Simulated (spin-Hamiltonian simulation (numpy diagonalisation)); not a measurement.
# EPR of Cr⁵⁺ as the crystal turns

Each point is a computed resonance of Cr⁵⁺ at 94 GHz for one direction of the field in the zy plane. Spin S = 1/2; g⊥ = 1.9602 and g∥ = 1.9547. Nuclei are left out.

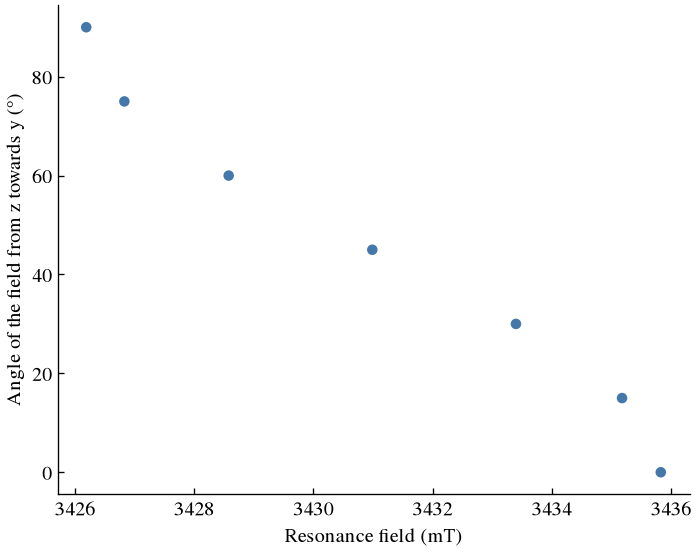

A spin 1/2 has one line at each angle. It sits at 3435.8 mT with the field along z and at 3426.2 mT along y, which gives g = 1.955 and 1.960 by hν = g μ_B B. In between g follows g² = gz² cos²θ + gy² sin²θ.
